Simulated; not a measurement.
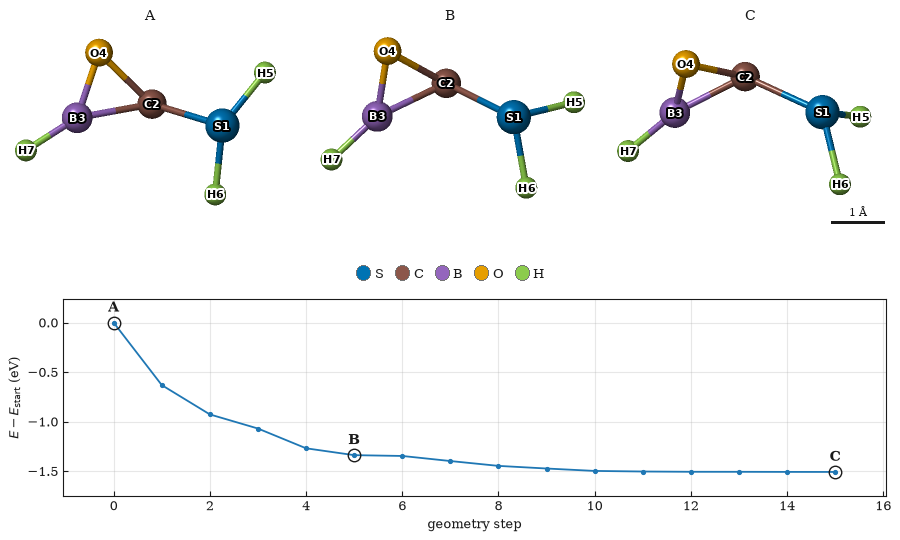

Frames of a relaxation of CH3BOS, marked on the history of the run. The picture is a ball-and-stick view, seen face on.



Computed with RKS PBE-D4/def2-SVP.

Input
```yaml
crystal:
  periodic: [false, false, false]
  atoms:
    - {symbol: S, position_ang: [-0.837523, 0.387145, -1.462426]}
    - {symbol: C, position_ang: [-0.314594, 0.033528, 0.175595]}
    - {symbol: B, position_ang: [0.852749, -0.891196, 0.460944]}
    - {symbol: O, position_ang: [1.100985, 0.405731, 0.555600]}
    - {symbol: H, position_ang: [-1.224170, 1.661434, -1.268287]}
    - {symbol: H, position_ang: [-1.416347, -0.838236, -1.576466]}
    - {symbol: H, position_ang: [1.432781, -1.915102, 0.580616]}
basis:
  gaussian: {orbitals: def2-SVP}
hamiltonian: {xc: pbe, dispersion: d4}
relax: {f_tol: 0.03, max_steps: 250}
```

Command:
```bash
dft run in.yaml --threads 2 --pin off --events-out ev --progress --plain --max-ram 4352MiB
```

Describe the path.

Answer. The largest move after the best rigid fit is that of H5, 1.16 Å. By element the largest moves are H 1.16 Å, O 0.77 Å, C 0.59 Å, S 0.26 Å, B 0.18 Å. Near-neighbour distances that change, for instance: S1–H6 1.360 → 1.459 Å, S1–C2 1.755 → 1.831 Å, B3–O4 1.324 → 1.352 Å, B3–H7 1.183 → 1.204 Å. Bond angles that change, for instance: H5–S1–H6 138.0° → 90.0°, C2–S1–H6 91.3° → 129.6°, S1–C2–O4 117.6° → 111.9°. Over 15 geometry steps the energy falls by 1.507 eV. The largest force component goes from 2.9 to 0.024 eV/Å. From step 0 to 5: H5 moves most (0.65 Å), energy −1.338 eV. From step 5 to 15: H5 moves most (0.67 Å), energy −0.170 eV.

```json
{"step": "0", "E − E(0), eV": "0.0000", "largest force component, eV/Å": "2.9212"}
{"step": "1", "E − E(0), eV": "-0.6305", "largest force component, eV/Å": "1.3104"}
{"step": "2", "E − E(0), eV": "-0.9267", "largest force component, eV/Å": "1.2269"}
{"step": "3", "E − E(0), eV": "-1.0693", "largest force component, eV/Å": "2.1848"}
{"step": "4", "E − E(0), eV": "-1.2687", "largest force component, eV/Å": "0.7410"}
{"step": "5", "E − E(0), eV": "-1.3379", "largest force component, eV/Å": "0.3087"}
{"step": "6", "E − E(0), eV": "-1.3461", "largest force component, eV/Å": "0.8033"}
{"step": "7", "E − E(0), eV": "-1.3973", "largest force component, eV/Å": "0.4326"}
{"step": "8", "E − E(0), eV": "-1.4463", "largest force component, eV/Å": "0.5157"}
{"step": "9", "E − E(0), eV": "-1.4728", "largest force component, eV/Å": "0.5504"}
{"step": "10", "E − E(0), eV": "-1.4972", "largest force component, eV/Å": "0.3346"}
{"step": "11", "E − E(0), eV": "-1.5031", "largest force component, eV/Å": "0.2777"}
{"step": "12", "E − E(0), eV": "-1.5059", "largest force component, eV/Å": "0.0684"}
{"step": "13", "E − E(0), eV": "-1.5062", "largest force component, eV/Å": "0.1387"}
{"step": "14", "E − E(0), eV": "-1.5071", "largest force component, eV/Å": "0.0429"}
{"step": "15", "E − E(0), eV": "-1.5074", "largest force component, eV/Å": "0.0239"}
```

Time and hardware: the run behind this (7 atoms in its input) took 16 s on 2 threads of Intel Xeon 6975P-C. The host was shared with other jobs. The program was a development build.
